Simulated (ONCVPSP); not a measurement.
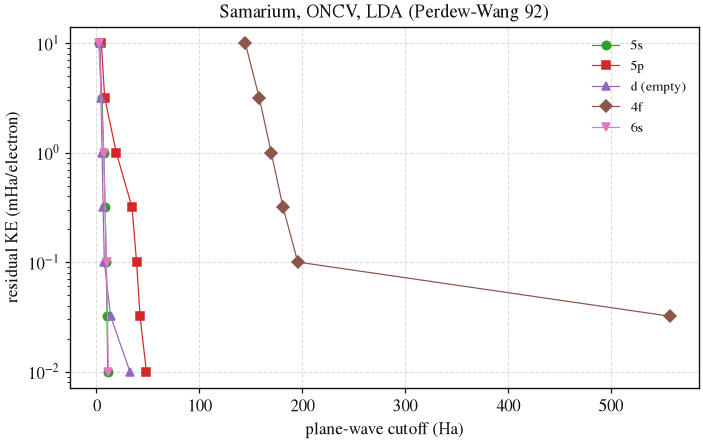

**Figure 1.** Residual kinetic energy of the pseudo-waves (the first of each channel, and further valence shells) beyond the plane-wave cutoff, as the generator prints it.

- Cutoffs for the occupied states: 170 Ha for 1 mHa and 196 Ha for 0.1 mHa per electron. The first is set by 4f.
- Hardest wave at 1 mHa per electron: 4f, with rc = 0.85 bohr and qcut = 21 1/bohr. The optimisation minimises, but can't always remove, the kinetic energy above qcut²/2 = 220.5 Ha, and a larger rc would as a rule soften the wave at some cost in transferability.
- Cutoffs for 1 mHa per electron: 4f: 170 Ha; 5p: 19 Ha; 5s: 7.1 Ha; 6s: 7.0 Ha; d (empty): 5.4 Ha. The potential isn't sound: its ghost test gives GHOST(-) flagged for s at -811.7 eV, p at -478.7 eV, d at -136.0 eV; no localised positive-energy state flagged.

## Run report: Sm, pseudopotential generation

System: samarium (Sm, Z = 62), core [Kr] 4d10, reference valence 4f6 5s2 5p6 6s2, valence charge 16.
Method: ONCV potential, LDA (Perdew-Wang 92), scalar-relativistic, made with ONCVPSP 4.0.1.

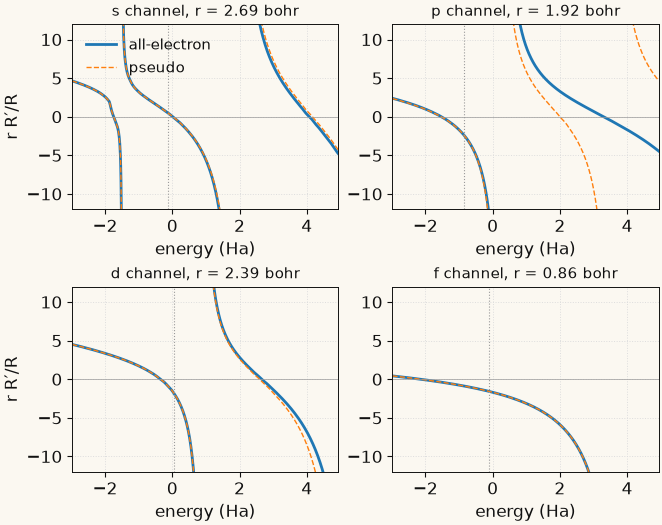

**Figure 2.** Logarithmic derivatives r R′/R at the test radius against energy, all-electron atom (solid) and pseudo-atom (dashed). Here R(r) is the radial function. The dotted line marks the reference energy of the channel.

- Poles, where the radial function vanishes at the test radius: s: all-electron at -1.5 and 1.9 Ha, pseudo at -1.5 and 2.0 Ha; p: all-electron at 0.3 Ha, pseudo at 0.2 and 3.6 Ha; d: all-electron at 0.9 Ha, pseudo at 0.9 Ha; f: all-electron at 3.9 Ha, pseudo at 3.9 Ha.
- Zeros of the logarithmic derivative: s: all-electron -1.7, 0.0 and 4.1 Ha, pseudo -1.7, 0.0 and 4.2 Ha; p: all-electron -1.5 and 3.3 Ha, pseudo -1.5 and 2.0 Ha; d: all-electron -0.4 and 2.7 Ha, pseudo -0.4 and 2.6 Ha; f: all-electron -2.1 Ha, pseudo -2.1 Ha.

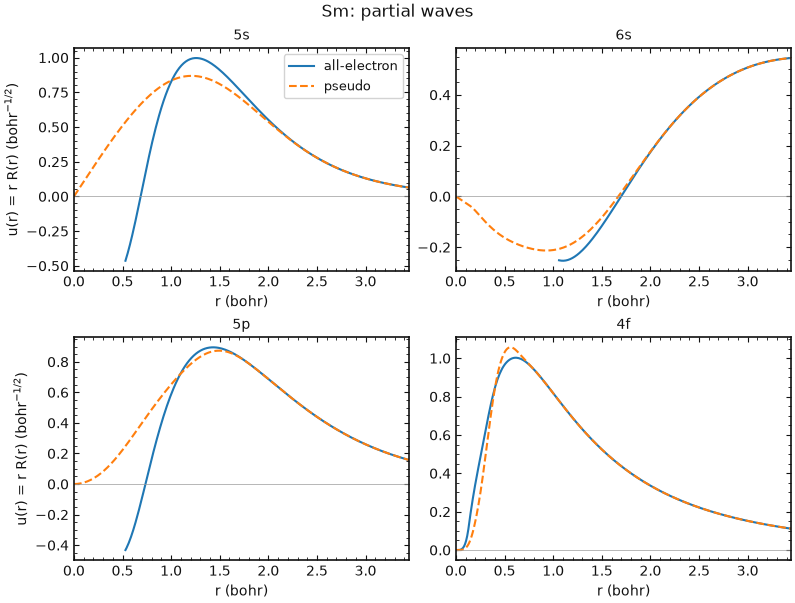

**Figure 3.** Pseudo-waves (dashed) against the all-electron radial functions (solid). The innermost oscillations of some all-electron curves aren't drawn. Reference configuration 4f6 5s2 5p6 6s2.

- Matching radii: 5s at 2.65 bohr; 6s at 2.65 bohr; 5p at 1.90 bohr; 4f at 0.85 bohr. The curves merge smoothly, so the plot gives these only roughly.
- Nodes of the pseudo-waves: 5s has no node; 6s has a node at about 1.7 bohr; 5p has no node; 4f has no node. A node in 6s is expected, since a lower shell of the same l is also in the valence and the two must stay orthogonal.

These pictures come from the run below.

### The input
```
# ATOM AND REFERENCE CONFIGURATION
# atsym  z   nc   nv     iexc    psfile
  Sm 62.00    9    4  -001012      upf
#
#   n    l    f
    1    0    2.00
    2    0    2.00
    2    1    6.00
    3    0    2.00
    3    1    6.00
    3    2   10.00
    4    0    2.00
    4    1    6.00
    4    2   10.00
    4    3    6.00
    5    0    2.00
    5    1    6.00
    6    0    2.00
#
# PSEUDOPOTENTIAL AND OPTIMIZATION
# lmax
    3
#
#   l,   rc,      ep,       ncon, nbas, qcut
    0    2.65    0.00    4    7    5.30
    1    1.90    0.00    4    7    4.30
    2    2.35    0.34    4    8    3.70
    3    0.85    0.00    3    8   21.00
#
# LOCAL POTENTIAL
# lloc, lpopt,  rc(5),   dvloc0
    4    5    0.60    0.00
#
# VANDERBILT-KLEINMAN-BYLANDER PROJECTORs
# l, nproj, debl
    0    2    1.90
    1    1    3.50
    2    1    3.80
    3    2    2.60
#
# MODEL CORE CHARGE
# icmod, fcfact, rcfact
    2    0.55    1.05
#
# LOG DERIVATIVE ANALYSIS
# epsh1, epsh2, depsh
   -3.00    5.00    0.02
#
# OUTPUT GRID
# rlmax, drl
    6.00    0.01
#
# TEST CONFIGURATIONS
# ncnf
    4
# nvcnf
#   n    l    f
    4
    4    3    6.00
    5    0    2.00
    5    1    6.00
    6    0    1.00
#
    4
    4    3    6.00
    5    0    2.00
    5    1    6.00
    6    0    0.00
#
    4
    4    3    5.00
    5    0    2.00
    5    1    6.00
    6    0    0.00
#
    4
    4    3    6.00
    5    0    2.00
    5    1    5.00
    6    0    2.00
#
```

Run as:
```bash
oncvpsp.x < Sm.dat > Sm.out
```

### Log (extracts)
```
ONCVPSP  (Optimized Norm-Conservinng Vanderbilt PSeudopotential)
scalar-relativistic version 4.0.1

#   n    l    f        energy (Ha)
    1    0    2.00    -1.7138017E+03
    2    0    2.00    -2.8009096E+02
    2    1    6.00    -2.4996195E+02
    3    0    2.00    -6.1346934E+01
    3    1    6.00    -5.1928393E+01
    3    2   10.00    -3.9148431E+01
    4    0    2.00    -1.2171386E+01
    4    1    6.00    -9.0742020E+00
    4    2   10.00    -4.7286925E+00
    4    3    6.00    -9.8043624E-02
    5    0    2.00    -1.5946865E+00
    5    1    6.00    -8.5713481E-01
    6    0    2.00    -1.3676423E-01

Reference configufation results
  iterations    41
  all-electron total energy (Ha)   -1.04199982D+04

Begin loop to  construct optimized pseudo wave functions
and semi-local pseudopoentials for all angular momenta

Calculating optimized projector #   1

 for l=   0

    Fraction of norm inside rc  0.984432
    Optimizing pswf for qcut=   5.29 a_B^-1,  ecut=  14.01 Ha
    Residual kinetic energy error=  7.49D-08 Ha

    Energy error per electron        Cutoff
         Ha          eV             Ha
         0.01000     0.27211        2.72
         0.00100     0.02721        7.11
         0.00010     0.00272        9.37
         0.00001     0.00027       10.95

Calculating optimized projector #   2

 for l=   0

    Fraction of norm inside rc  0.114033
    Optimizing pswf for qcut=   5.29 a_B^-1,  ecut=  14.01 Ha
    Residual kinetic energy error=  2.89D-07 Ha

    Energy error per electron        Cutoff
         Ha          eV             Ha
         0.01000     0.27211        2.21
         0.00100     0.02721        6.97
         0.00010     0.00272        9.74
         0.00001     0.00027       11.57

Calculating optimized projector #   1

 for l=   1

    Fraction of norm inside rc  0.701016
    Optimizing pswf for qcut=   4.29 a_B^-1,  ecut=   9.22 Ha
    Residual kinetic energy error=  2.47D-03 Ha

    Energy error per electron        Cutoff
         Ha          eV             Ha
         0.01000     0.27211        4.65
         0.00100     0.02721       19.26
         0.00010     0.00272       38.97
         0.00001     0.00027       48.55

WARNING wellstate: moderately localized bound state found for n= 5 l=  2
WARNING scattering state with energy  0.05000000
WARNING will be used for the first projector

   Wellstate for l =  2  n =  6
     eigenvalue =   0.0500
     asymptotic potential =   0.5500
     half-point radius = 25.3834

Calculating optimized projector #   1

 for l=   2

    Fraction of norm inside rc  0.060187
    Optimizing pswf for qcut=   3.69 a_B^-1,  ecut=   6.82 Ha
    Residual kinetic energy error=  1.96D-04 Ha

    Energy error per electron        Cutoff
         Ha          eV             Ha
         0.01000     0.27211        3.27
         0.00100     0.02721        5.41
         0.00010     0.00272        7.63
         0.00001     0.00027       32.51

   Wellstate for l =  3  n =  5
     eigenvalue =   2.5020
     asymptotic potential =   3.0020
     half-point radius =  2.0141

Calculating optimized projector #   1

 for l=   3

    Fraction of norm inside rc  0.502870
    Optimizing pswf for qcut=  21.01 a_B^-1,  ecut= 220.74 Ha
    Residual kinetic energy error=  5.12D-05 Ha

    Energy error per electron        Cutoff
         Ha          eV             Ha
         0.01000     0.27211      144.74
         0.00100     0.02721      169.96
         0.00010     0.00272      195.78

Calculating optimized projector #   2

 for l=   3

    Fraction of norm inside rc  0.127678
    Optimizing pswf for qcut=  21.01 a_B^-1,  ecut= 220.74 Ha
    Residual kinetic energy error=  5.90D-07 Ha

    Energy error per electron        Cutoff
         Ha          eV             Ha
         0.01000     0.27211      139.42
         0.00100     0.02721      166.47
         0.00010     0.00272      187.65
         0.00001     0.00027      204.22

Construct Vanderbilt / Kleinmman-Bylander projectors

B matrix Hermiticity error, ll=   0
   1   2    1.0670E-04

  Orthonormal projector coefficients  2.7098E+01  1.0737E+00

B matrix Hermiticity error, ll=   3
   1   2    7.5867E-04

  Orthonormal projector coefficients -1.5436E+01 -4.4295E+00

Model core correction analysis
  based on d2Exc/dn_idn_j

d2excae - all-electron derivatives

   -1.738434D-02   -1.250251D-02   -9.912732D-03   -1.679296D-03
   -1.250230D-02   -2.304356D-02   -2.044273D-02   -1.780635D-03
   -9.912539D-03   -2.044271D-02   -2.070620D-02   -3.283448D-03
   -1.678932D-03   -1.780560D-03   -3.282967D-03   -2.364634D-02

d2excps - pseudofunction derivatives with no core correction

   -4.586618D-02   -2.581577D-02   -1.476025D-02   -2.758549D-03
   -2.581641D-02   -2.563110D-02   -2.127952D-02   -2.066823D-03
   -1.476032D-02   -2.127943D-02   -2.261324D-02   -3.336502D-03
   -2.758286D-03   -2.066763D-03   -3.336024D-03   -2.365552D-02

rms 2nd derivative error    8.756979E-03

amplitude prefactor, scale prefactor
   14.5693    1.1249

d2excps - pseudofunction derivatives with core correction

   -2.341435D-02   -1.603638D-02   -1.113852D-02   -1.937563D-03
   -1.603629D-02   -1.949233D-02   -1.842468D-02   -1.618174D-03
   -1.113832D-02   -1.842449D-02   -2.091928D-02   -3.150876D-03
   -1.937202D-03   -1.618085D-03   -3.150393D-03   -2.362032D-02

rms 2nd derivative error    2.309867E-03

Pseudoatom total energy  -82.516096

Diagnostic tests using Vanderbilt-Kleinman-Bylander pseudopotentials
  1 or more projectors used as specified by nproj input data

   l    rcore       rmatch      e in        delta e   norm test  slope test

   0   2.6588226   2.7395502  -1.5946865   0.0000003   1.0000971   1.0000857
   0   2.6588226   2.7395502  -0.1367642  -0.0000009   1.0002508   1.0002700

   1   1.9019647   1.9597124  -0.8571348  -0.0000048   0.9999974   1.0000095

   2   2.3590098   2.4306345   0.0500000   0.0000010   1.0000009   1.0000009

   3   0.8532436   0.8791499  -0.0980436   0.0001516   1.0002842   1.0000392
   3   0.8532436   0.8791499   2.5019564  -0.0000837   1.0007350   1.0007350

 Testing for bound ghosts
   n   l    E NL Schr. Eq   E Basis Diag.   E Cutoff

       0                      -29.829104     27.09  WARNING - GHOST(-)
   1   0       -1.594686       -1.594612     27.09
   2   0       -0.136765       -0.126493     27.09

       1                      -17.592641     42.74  WARNING - GHOST(-)
   2   1       -0.857140       -0.856982     42.74

       2                       -4.997354     46.33  WARNING - GHOST(-)
   3   2       -0.067382       -0.057475     46.33

   4   3       -0.097892       -0.052306    532.88

 Testing for highly-localized positive-energy ghosts
       l    <radius>/rc     E Basis Diag.   E Cutoff

Test configuration 0

   n   l     f        eae           eps        diff
   1   0  2.0000-1713.80170275
   2   0  2.0000 -280.09095921
   2   1  6.0000 -249.96194935
   3   0  2.0000  -61.34693434
   3   1  6.0000  -51.92839324
   3   2 10.0000  -39.14843123
   4   0  2.0000  -12.17138602
   4   1  6.0000   -9.07420204
   4   2 10.0000   -4.72869248
   4   3  6.0000   -0.09804362   -0.09789204    1.52D-04
   5   0  2.0000   -1.59468649   -1.59468616    3.29D-07
   5   1  6.0000   -0.85713481   -0.85713960   -4.80D-06
   6   0  2.0000   -0.13676423   -0.13676517   -9.47D-07

    Total energies and differences
      AE_ref= -1.04199982D+04  AE_tst= -1.04199982D+04  dif=  0.00D+00
      PS_ref= -8.25160960D+01  PS_tst= -8.25160960D+01  dif= -1.80D-12
      PSP excitation error=  1.80D-12

Test configuration 1

psatom: WARNING lschvkbb convergence error n,l,iter=   4   3  12
ea(ii),et,emin,emax -1.362437E-01 -1.226194E-01 -1.226194E-01 -1.226194E-01
run_config: WARNING for fully non-local PS atom, stg. 1
 WARNING no output for configuration 2

Test configuration 2

psatom: WARNING lschvkbb convergence error n,l,iter=   4   3   9
ea(ii),et,emin,emax -1.369687E-01 -1.506655E-01 -1.506655E-01 -1.506655E-01
run_config: WARNING for fully non-local PS atom, stg. 1
 WARNING no output for configuration 3

Test configuration 3

psatom: WARNING lschvkbb convergence error n,l,iter=   4   3   3
ea(ii),et,emin,emax -9.789204E-02 -1.076812E-01 -1.076812E-01 -1.076812E-01
run_config: WARNING for fully non-local PS atom, stg. 1
 WARNING no output for configuration 4

Test configuration 4

psatom: WARNING lschvkbb convergence error n,l,iter=   4   3   7
ea(ii),et,emin,emax -1.122671E-01 -1.234939E-01 -1.234939E-01 -1.234939E-01
run_config: WARNING for fully non-local PS atom, stg. 1
 WARNING no output for configuration 5
```

### Results in brief

- outcome: generated, with a ghost state
- cutoffs needed: 170 Ha and 196 Ha (the cutoffs at which the residual kinetic energy of the hardest occupied pseudo-wave falls to 1 and 0.1 mHa per electron)
- ghost test: GHOST(-) flagged for s at -811.7 eV, p at -478.7 eV, d at -136.0 eV; no localised positive-energy state flagged
- configuration tests: 4 of 4 tests not solved
- rms error of d²Exc/dni dnj: 8.76 mHa without and 2.31 mHa with the model core
- range over which the phases arctan(r R′/R) at the test radius agree within 0.05 rad (a looser test near the poles than one of phase shifts): s: up to about 3.5 Ha; p: up to about 0.9 Ha; d: up to about 2.2 Ha; f: over the whole range computed
- hardware: 1 CPU thread, shared host
- wall time: 3.8 s

### Remarks

The potential has a bound ghost state, so it can't be used as it stands. Warnings of the program, in the generation or the tests: wellstate: moderately localized bound state found for n= 5 l= 2.
